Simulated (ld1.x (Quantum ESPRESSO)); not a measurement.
# A PAW potential for Er, from input to tests

Do these settings give a usable potential? It is generated, then checked for transferability, scattering, ghosts and hardness.

Program: ld1.x (Quantum ESPRESSO) 7.5. Reference atom: LDA (PW92), scalar-relativistic, spherical and spin-unpolarised. All values are calculated.

## 1. Settings

Typed settings, in words:

* element: erbium (Er, Z = 68)
* type: PAW
* frozen core: [Kr] 4d10
* valence charge: 22
* reference configuration: 4f12 5s2 5p6 5d0 6s1 6p0 (charge +1)
* partial waves: 5s (bound): rcut 1.65, rcutus 1.95 bohr; 6s (bound): rcut 1.65, rcutus 1.95 bohr; 5p (bound): rcut 2.05, rcutus 2.30 bohr; 6p (bound, empty): rcut 2.05, rcutus 2.30 bohr; 5d (bound, empty): rcut 2.95, rcutus 3.60 bohr; 5d channel at 4.55 Ry: rcut 2.95, rcutus 3.60 bohr; 4f (bound): rcut 0.90, rcutus 1.05 bohr; 4f channel at 4.4 Ry: rcut 0.90, rcutus 1.05 bohr
* local potential: all-electron potential smoothed inside 1.30 bohr (lloc = -1)
* core correction: a·sin(br)/r model core inside 0.50 bohr
* augmentation charge: BESSEL, radius 0.80 bohr

## 2. Generating the potential

Er.in reads:

```
 &input
   title='Er', zed=68., rel=1, dft='PW', iswitch=3,
   config='[Xe] 4f12 5d0 6s1 6p0',
   nld=4, rlderiv=3.90, eminld=-6.0, emaxld=5.0, deld=0.02
 /
 &inputp
   pseudotype=3, lpaw=.true., tm=.true., lloc=-1, rcloc=1.30,
   nlcc=.true., rcore=0.50,
   which_augfun='BESSEL', rmatch_augfun=0.80,
   file_pseudopw='Er.UPF', file_wfcaegen='ae.wfc', file_wfcncgen='nc.wfc', file_beta='beta', file_chi='chi', file_wfcusgen='us.wfc'
 /
8
5S  1  0   2.00   0.00  1.65  1.95  0.0
6S  2  0   1.00   0.00  1.65  1.95  0.0
5P  2  1   6.00   0.00  2.05  2.30  0.0
6P  3  1   0.00   0.00  2.05  2.30  0.0
5D  3  2   0.00   0.00  2.95  3.60  0.0
5D  3  2   0.00   4.55  2.95  3.60  0.0
4F  4  3  12.00   0.00  0.90  1.05  0.0
4F  4  3   0.00   4.40  0.90  1.05  0.0
 &test
   configts(1)='4f12 5s2 5p6 5d0 6s1 6p0'
 /
```

Started as:

```
$ ld1.x < Er.in > Er.out
```

Output in Er.out (without the banner and most projector matrices):

```text
     Program LD1 v.7.5
     --------------------------- All-electron run ----------------------------

     Er
     scalar relativistic calculation

     atomic number is 68.00
     dft =PW   lsd =0 sic =0 latt =0  beta=0.20 tr2=1.0E-14
     Exchange-correlation= PW
                           (   1   4   0   0   0   0   0)
     mesh =1267 r(mesh) = 100.03222 a.u. xmin = -7.00 dx = 0.01250
     1 Ry =  13.60569312 eV, c = 137.03599908

     n l     nl                  e(Ry)          e(Ha)          e(eV)
     1 0     1S 1( 2.00)     -4213.8351     -2106.9176    -57332.1478
     2 0     2S 1( 2.00)      -708.3955      -354.1978     -9638.2120
     2 1     2P 1( 6.00)      -626.8436      -313.4218     -8528.6417
     3 0     3S 1( 2.00)      -159.0604       -79.5302     -2164.1264
     3 1     3P 1( 6.00)      -134.2562       -67.1281     -1826.6492
     4 0     4S 1( 2.00)       -31.7232       -15.8616      -431.6162
     4 1     4P 1( 6.00)       -23.5619       -11.7810      -320.5766
     3 2     3D 1(10.00)      -103.1541       -51.5770     -1403.4826
     5 0     5S 1( 2.00)        -4.3191        -2.1596       -58.7647
     5 1     5P 1( 6.00)        -2.4437        -1.2218       -33.2480
     4 2     4D 1(10.00)       -12.6311        -6.3155      -171.8546
     4 3     4F 1(12.00)        -0.7368        -0.3684       -10.0248
     5 2     5D 1( 0.00)        -0.5102        -0.2551        -6.9420
     6 0     6S 1( 1.00)        -0.6858        -0.3429        -9.3313
     6 1     6P 1( 0.00)        -0.4130        -0.2065        -5.6194

     final scf error:  3.6E-15 reached in  36 iterations

     Etot =  -26155.733148 Ry,  -13077.866574 Ha, -355866.878623 eV

     Ekin =   28354.036806 Ry,   14177.018403 Ha,  385776.323586 eV
     Encl =  -64178.529773 Ry,  -32089.264887 Ha, -873193.381181 eV
     Eh   =   10207.176855 Ry,    5103.588428 Ha,  138875.715944 eV
     Exc  =    -538.417037 Ry,    -269.208518 Ha,   -7325.536972 eV

     normalization and overlap integrals

     s(1S/1S) =  1.000000  <r> =   0.0204  <r2> =    0.0006  r(max) =   0.0128
     s(2S/2S) =  1.000000  <r> =   0.0865  <r2> =    0.0088  r(max) =   0.0728
     s(2P/2P) =  1.000000  <r> =   0.0767  <r2> =    0.0072  r(max) =   0.0596
     s(3S/3S) =  1.000000  <r> =   0.2256  <r2> =    0.0581  r(max) =   0.2081
     s(3P/3P) =  1.000000  <r> =   0.2247  <r2> =    0.0585  r(max) =   0.2030
     s(4S/4S) =  1.000000  <r> =   0.5084  <r2> =    0.2919  r(max) =   0.4750
     s(4P/4P) =  1.000000  <r> =   0.5394  <r2> =    0.3312  r(max) =   0.4931
     s(3D/3D) =  1.000000  <r> =   0.2039  <r2> =    0.0488  r(max) =   0.1662
     s(5S/5S) =  1.000000  <r> =   1.2522  <r2> =    1.7683  r(max) =   1.1113
     s(5P/5P) =  1.000000  <r> =   1.4944  <r2> =    2.5489  r(max) =   1.2751
     s(4D/4D) =  1.000000  <r> =   0.5841  <r2> =    0.3964  r(max) =   0.5120
     s(4F/4F) =  1.000000  <r> =   0.8265  <r2> =    0.9471  r(max) =   0.5056
     s(5D/5D) =  1.000000  <r> =   2.7703  <r2> =    9.3065  r(max) =   1.9997
     s(6S/6S) =  1.000000  <r> =   3.5822  <r2> =   14.4480  r(max) =   3.1361
     s(6P/6P) =  1.000000  <r> =   4.6542  <r2> =   24.4037  r(max) =   4.0775

     ------------------------ End of All-electron run ------------------------

     --------------------- Generating PAW atomic setup --------------------

      Generating local potential from pseudized AE potential:
      Matching radius rcloc =   1.3000

      Local pseudo, rcloc= 1.291 Estimated cut-off energy=    14.78 Ry

      Computing core charge for nlcc:

       r > 0.51 : true rho core
       r < 0.51 : rho core = a sin(br)/r    a= 102.72  b=   4.28

      Integrated core pseudo-charge :  22.13
      Wfc-us  5S rcutus= 1.926  Estimated cut-off energy=    14.64 Ry
      Wfc-us  6S rcutus= 1.926  Estimated cut-off energy=    29.22 Ry
      Wfc-us  5P rcutus= 2.294  Estimated cut-off energy=    16.07 Ry
      Wfc-us  6P rcutus= 2.294  Estimated cut-off energy=    29.64 Ry
      Wfc-us  5D rcutus= 3.598  Estimated cut-off energy=     8.98 Ry
      Wfc-us  5D rcutus= 3.598  Estimated cut-off energy=    16.41 Ry
      Wfc-us  4F rcutus= 1.057  Estimated cut-off energy=   141.14 Ry
      Wfc-us  4F rcutus= 1.057  Estimated cut-off energy=   237.42 Ry

     Required augmentation: BESSEL   radius:    0.800000
     Suggested rho cutoff for augmentation: 239.81 Ry

     Estimated PAW energy = -869.148933 Ryd

     The PAW screened D coefficients
    14.92682     6.88167     0.00000     0.00000     0.00000     0.00000
     0.00000     0.00000
     6.88167     3.10534     0.00000     0.00000     0.00000     0.00000
     0.00000     0.00000
     0.00000     0.00000     1.57370     1.61270     0.00000     0.00000
     0.00000     0.00000
     0.00000     0.00000     1.61270     0.97581     0.00000     0.00000
     0.00000     0.00000
     0.00000     0.00000     0.00000     0.00000    -0.17413     0.05815
     0.00000     0.00000
     0.00000     0.00000     0.00000     0.00000     0.05815     0.63661
     0.00000     0.00000
     0.00000     0.00000     0.00000     0.00000     0.00000     0.00000
    -4.81867    -4.56568
     0.00000     0.00000     0.00000     0.00000     0.00000     0.00000
    -4.56568   -10.82462

     The PAW descreened D coefficients (US)
    -6.52561    -3.69721     0.00000     0.00000     0.00000     0.00000
     0.00000     0.00000
    -3.69721    -1.94808     0.00000     0.00000     0.00000     0.00000
     0.00000     0.00000
     0.00000     0.00000     4.88789    -3.21668     0.00000     0.00000
     0.00000     0.00000
     0.00000     0.00000    -3.21668    -3.19469     0.00000     0.00000
     0.00000     0.00000
     0.00000     0.00000     0.00000     0.00000    12.38948     4.22210
     0.00000     0.00000
     0.00000     0.00000     0.00000     0.00000     4.22210     4.51731
     0.00000     0.00000
     0.00000     0.00000     0.00000     0.00000     0.00000     0.00000
     7.64709    -0.39773
     0.00000     0.00000     0.00000     0.00000     0.00000     0.00000
    -0.39773   -12.66531

     ------------------- End of pseudopotential generation -------------------

     [... the all-electron block is printed once more ...]


     Computing logarithmic derivative in   3.90306
     Computing logarithmic derivative in   3.90306
     Computing the partial wave expansion
     R is outside the sphere for l=    0 j= 0.00
     R is outside the sphere for l=    0 j= 0.00
     R is outside the sphere for l=    1 j= 0.00
     R is outside the sphere for l=    1 j= 0.00
     R is outside the sphere for l=    2 j= 0.00
     R is outside the sphere for l=    2 j= 0.00
     R is outside the sphere for l=    3 j= 0.00
     R is outside the sphere for l=    3 j= 0.00

     ---------------------- Testing the pseudopotential ----------------------

     Er
     scalar relativistic calculation

     atomic number is 68.00   valence charge is 22.00
     dft = SLA  PW   NOGX NOGC   lsd =0 sic =0 latt =0  beta=0.20 tr2=1.0E-14
     mesh =1267 r(mesh) = 100.03222 xmin = -7.00 dx = 0.01250

     n l     nl             e AE (Ry)        e PS (Ry)    De AE-PS (Ry)
     4 3     4F   1(12.00)       -0.73681       -0.73676       -0.00005
     1 0     5S   1( 2.00)       -4.31912       -4.31912       -0.00000
     2 1     5P   1( 6.00)       -2.44368       -2.44366       -0.00002
     3 2     5D   1( 0.00)       -0.51023       -0.51016       -0.00007
     2 0     6S   1( 1.00)       -0.68584       -0.68585        0.00001
     3 1     6P   1( 0.00)       -0.41302       -0.41303        0.00001

     eps = 6.1E-16  iter = 16

     Etot =  -26155.733148 Ry,  -13077.866574 Ha, -355866.878623 eV
     Etotps =  -869.148899 Ry,    -434.574449 Ha,  -11825.373192 eV

     Ekin =     718.066935 Ry,     359.033467 Ha,    9769.798358 eV
     Encl =   -1411.927434 Ry,    -705.963717 Ha,  -19210.251382 eV
     Ehrt =     363.128800 Ry,     181.564400 Ha,    4940.619021 eV
     Ecxc =    -538.417200 Ry,    -269.208600 Ha,   -7325.539189 eV
     (Ecc =     -77.590301 Ry,     -38.795151 Ha,   -1055.669826 eV)

     ---------------------- End of pseudopotential test ----------------------
```

It took 3.3 s on 1 thread of Intel Xeon Platinum 8488C, shared host. This counts the later configuration tests of the new file too.

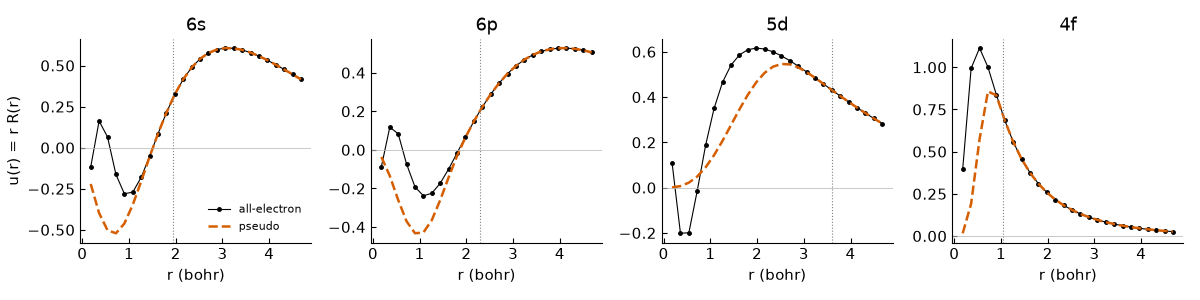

All-electron and pseudo partial waves (6s, 6p, 5d, 4f), with the matching radii dotted. The curves join 26 sampled radii, too few to resolve the innermost nodes.

## 3. Testing the new file in other configurations

Er.test.in reads:

```
 &input
   title='Er', zed=68., rel=1, dft='PW', iswitch=2,
   config='[Xe] 4f12 5d0 6s1 6p0'
 /
 &test
   file_pseudo='Er.UPF', nconf=10,
   configts(1)='4f12 5s2 5p6 5d0 6s1 6p0',
   configts(2)='4f12 5s2 5p6 5d0 6s2 6p0',
   configts(3)='4f12 5s2 5p6 5d0 6s0 6p0',
   configts(4)='4f11 5s2 5p6 5d0 6s0 6p0',
   configts(5)='4f10 5s2 5p6 5d0 6s0 6p0',
   configts(6)='4f12 5s2 5p6 5d0.5 6s1.5 6p0',
   configts(7)='4f12 5s2 5p6 5d0 6s1 6p1',
   configts(8)='4f13 5s2 5p6 5d0 6s0 6p0',
   configts(9)='4f12 5s2 5p6 5d0 6s1 6p0', lsdts(9)=1,
   configts(10)='4f12 5s2 5p6 5d0 6s2 6p0', lsdts(10)=1
 /
```

Started as:

```
$ ld1.x < Er.test.in > Er.test.out
```

Er.test.out, the pseudopotential blocks, each with the warnings that came before it:

```text
     ---------------------- Testing the pseudopotential ----------------------

     Er
     scalar relativistic calculation

     atomic number is 68.00   valence charge is 22.00
     dft =SLA  PW   NOGX NOGC   lsd =0 sic =0 latt =0  beta=0.20 tr2=1.0E-14
     mesh =1267 r(mesh) = 100.03222 xmin = -7.00 dx = 0.01250

     n l     nl             e AE (Ry)        e PS (Ry)    De AE-PS (Ry)
     4 3     4F   1(12.00)       -0.73681       -0.73676       -0.00005
     1 0     5S   1( 2.00)       -4.31912       -4.31912       -0.00000
     2 1     5P   1( 6.00)       -2.44368       -2.44366       -0.00002
     3 2     5D   1( 0.00)       -0.51023       -0.51016       -0.00007
     2 0     6S   1( 1.00)       -0.68584       -0.68585        0.00001
     3 1     6P   1( 0.00)       -0.41302       -0.41303        0.00001

     eps = 3.6E-16  iter = 14

     Etot =  -26155.733148 Ry,  -13077.866574 Ha, -355866.878623 eV
     Etotps =  -869.148900 Ry,    -434.574450 Ha,  -11825.373215 eV

     Ekin =     718.066931 Ry,     359.033465 Ha,    9769.798304 eV
     Encl =   -1411.927433 Ry,    -705.963716 Ha,  -19210.251362 eV
     Ehrt =     363.128801 Ry,     181.564401 Ha,    4940.619032 eV
     Ecxc =    -538.417200 Ry,    -269.208600 Ha,   -7325.539189 eV
     (Ecc =     -77.590301 Ry,     -38.795151 Ha,   -1055.669826 eV)

     ---------------------- End of pseudopotential test ----------------------

     ---------------------- Testing the pseudopotential ----------------------

     Er
     scalar relativistic calculation

     atomic number is 68.00   valence charge is 22.00
     dft =SLA  PW   NOGX NOGC   lsd =0 sic =0 latt =0  beta=0.20 tr2=1.0E-14
     mesh =1267 r(mesh) = 100.03222 xmin = -7.00 dx = 0.01250

     n l     nl             e AE (Ry)        e PS (Ry)    De AE-PS (Ry)
     4 3     4F   1(12.00)       -0.24675       -0.25419        0.00745  !
     1 0     5S   1( 2.00)       -3.82367       -3.82057       -0.00311
     2 1     5P   1( 6.00)       -1.94984       -1.95151        0.00167
     3 2     5D   1( 0.00)       -0.07925       -0.07879       -0.00046
     2 0     6S   1( 2.00)       -0.29294       -0.29255       -0.00039
     3 1     6P   1( 0.00)       -0.08688       -0.08670       -0.00018

     eps = 4.2E-15  iter = 20

     Etot =  -26156.218164 Ry,  -13078.109082 Ha, -355873.477593 eV
     Etotps =  -869.633803 Ry,    -434.816902 Ha,  -11831.970659 eV
     dEtot_ae =      -0.485015 Ry
     dEtot_ps =      -0.484903 Ry,   Delta E=      -0.000112 Ry

     Ekin =     717.713718 Ry,     358.856859 Ha,    9764.992595 eV
     Encl =   -1422.204562 Ry,    -711.102281 Ha,  -19350.078834 eV
     Ehrt =     373.551297 Ry,     186.775648 Ha,    5082.424309 eV
     Ecxc =    -538.694256 Ry,    -269.347128 Ha,   -7329.308729 eV
     (Ecc =     -77.590301 Ry,     -38.795151 Ha,   -1055.669826 eV)

     ---------------------- End of pseudopotential test ----------------------

     ---------------------- Testing the pseudopotential ----------------------

     Er
     scalar relativistic calculation

     atomic number is 68.00   valence charge is 22.00
     dft =SLA  PW   NOGX NOGC   lsd =0 sic =0 latt =0  beta=0.20 tr2=1.0E-14
     mesh =1267 r(mesh) = 100.03222 xmin = -7.00 dx = 0.01250

     n l     nl             e AE (Ry)        e PS (Ry)    De AE-PS (Ry)
     4 3     4F   1(12.00)       -1.30493       -1.29212       -0.01281  !
     1 0     5S   1( 2.00)       -4.89487       -4.90036        0.00549  !
     2 1     5P   1( 6.00)       -3.01511       -3.01316       -0.00195
     3 2     5D   1( 0.00)       -1.00410       -1.00725        0.00315
     2 0     6S   1( 0.00)       -1.09403       -1.09674        0.00271
     3 1     6P   1( 0.00)       -0.74535       -0.74917        0.00382

     eps = 3.4E-15  iter = 26

     Etot =  -26154.839323 Ry,  -13077.419661 Ha, -355854.717507 eV
     Etotps =  -868.253725 Ry,    -434.126862 Ha,  -11813.193729 eV
     dEtot_ae =       0.893826 Ry
     dEtot_ps =       0.895176 Ry,   Delta E=      -0.001350 Ry

     Ekin =     718.613912 Ry,     359.306956 Ha,    9777.240367 eV
     Encl =   -1400.286603 Ry,    -700.143301 Ha,  -19051.869803 eV
     Ehrt =     351.576343 Ry,     175.788171 Ha,    4783.439828 eV
     Ecxc =    -538.157377 Ry,    -269.078688 Ha,   -7322.004121 eV
     (Ecc =     -77.590301 Ry,     -38.795151 Ha,   -1055.669826 eV)

     ---------------------- End of pseudopotential test ----------------------

     Warning: n=3, l=2 expected 0 nodes, found 1
     Warning: n=4, l=3 expected 0 nodes, found 1
     ---------------------- Testing the pseudopotential ----------------------

     Er
     scalar relativistic calculation

     atomic number is 68.00   valence charge is 22.00
     dft =SLA  PW   NOGX NOGC   lsd =0 sic =0 latt =0  beta=0.20 tr2=1.0E-14
     mesh =1267 r(mesh) = 100.03222 xmin = -7.00 dx = 0.01250

     n l     nl             e AE (Ry)        e PS (Ry)    De AE-PS (Ry)
     4 3     4F   1(11.00)       -2.63071       -2.74866        0.11795  !
     1 0     5S   1( 2.00)       -6.04778       -5.99403       -0.05374  !
     2 1     5P   1( 6.00)       -4.08984       -4.11209        0.02225  !
     3 2     5D   1( 0.00)       -1.85230       -1.89843        0.04613  !
     2 0     6S   1( 0.00)       -1.73864       -1.71020       -0.02845  !
     3 1     6P   1( 0.00)       -1.29035       -1.26204       -0.02830  !

     eps = 7.4E-15  iter = 24

     Etot =  -26152.887813 Ry,  -13076.443907 Ha, -355828.165868 eV
     Etotps =  -866.264020 Ry,    -433.132010 Ha,  -11786.122413 eV
     dEtot_ae =       2.845335 Ry
     dEtot_ps =       2.884881 Ry,   Delta E=      -0.039546 Ry

     Ekin =     706.367276 Ry,     353.183638 Ha,    9610.616385 eV
     Encl =   -1362.155842 Ry,    -681.077921 Ha,  -18533.074368 eV
     Ehrt =     325.743912 Ry,     162.871956 Ha,    4431.971697 eV
     Ecxc =    -536.219365 Ry,    -268.109683 Ha,   -7295.636128 eV
     (Ecc =     -77.590301 Ry,     -38.795151 Ha,   -1055.669826 eV)

     ---------------------- End of pseudopotential test ----------------------
```

6 tests gave no usable energy difference (4f10 5s2 5p6 5d0 6s0 6p0; 4f12 5s2 5p6 5d0.5 6s1.5 6p0; 4f12 5s2 5p6 5d0 6s1 6p1; 4f13 5s2 5p6 5d0 6s0 6p0); the test run stopped with "negative rho".

Energies count from the reference configuration 4f12 5s2 5p6 5d0 6s1 6p0; the error is all-electron less pseudo. A star marks tests that logged a warning.

| valence configuration | charge | ΔE all-electron (eV) | error AE − PS (meV) |
| --- | --- | --- | --- |
| 4f12 5s2 5p6 5d0 6s2 6p0 | 0 | -6.599 | -1.5 |
| 4f12 5s2 5p6 5d0 6s0 6p0 | +2 | 12.161 | -18 |
| 4f11 5s2 5p6 5d0 6s0 6p0 * | +3 | 38.713 | -538 |

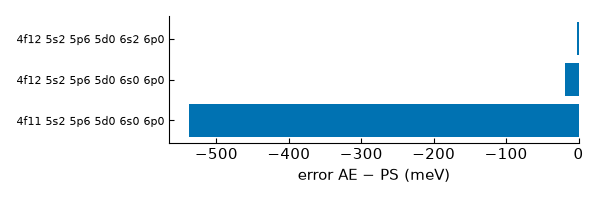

Error of the potential in each test configuration.

## 4. Scattering by logarithmic derivatives

Taken from the files of the generation run. The phase is arctan(r·u′/u) with u = r·R, unwrapped, with energies in Ry. A pole is an energy at which the radial function vanishes at the test radius. The pseudo phase is shifted by a multiple of π to meet the all-electron one at the reference energy. Levels narrower than the energy grid can be missing from the poles. Left out: p, where the overlap operator is not positive , so their phases aren't trusted. The last column is the largest difference on the grid between −1 and +1 Ry.

| channel | radius (bohr) | reference (Ry) | poles AE | poles PS | window around the reference with phases within 0.05 rad (Ry) | largest difference near zero (rad) |
| --- | --- | --- | --- | --- | --- | --- |
| s | 3.90 | -0.69 | -4.30, 0.01, 3.89 | -4.30, 0.01, 3.92 | the whole range | 0.000 |
| d | 3.90 | -0.51 | -0.28, 2.34 | -0.29, 2.17 | below 0.4 | 0.432 |
| f | 3.90 | -0.74 | -0.72, 1.54, 4.72 | -0.72, 1.54, 4.72 | the whole range | 0.001 |

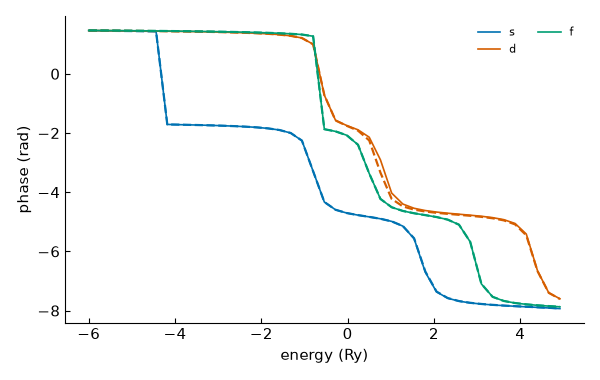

All-electron (solid) and pseudo (dashed) phases against energy.

## 5. Cutoff and ghost test in a Bessel basis

This step uses the generator's waves and projectors in a separate script. Basis: spherical Bessel functions vanishing at 20 bohr, q² up to the cutoff; potential fixed at the reference.

No cutoffs are read. The overlap operator is not positive in p (lowest eigenvalue -0.221), so the test is not defined there. Ghost test: ghost state, bound below the all-electron valence or empty levels of the same l: s at -241.8 eV (p not tested).

## 6. Outcome

| quantity | value |
| --- | --- |
| cutoffs | not determined |
| bound ghosts | s at -241.77 eV |
| largest test error (AE − PS) | -538 meV, for 4f11 5s2 5p6 5d0 6s0 6p0 (this test logged a warning) (6 tests unsolved) |
| largest phase difference near zero energy, channels read | 0.432 rad |
| lowest eigenvalue of the overlap (Bessel basis) | -0.221 (p) |

In words: A bound ghost (s) makes it unfit for use: electrons can fall into a state that the atom doesn't have. The overlap operator is not positive definite in p, so a plane-wave run would break down once the basis is large enough. By total energies transferability is poor: the largest error is 538 meV on 38.7 eV, for 4f11 5s2 5p6 5d0 6s0 6p0. The test run broke off, so later configurations gave nothing; the verdict rests on few tests. No cutoffs are read. Near zero energy the largest phase difference among the channels read is 0.43 rad, in the d channel. All of this concerns the isolated atom, not yet a solid.
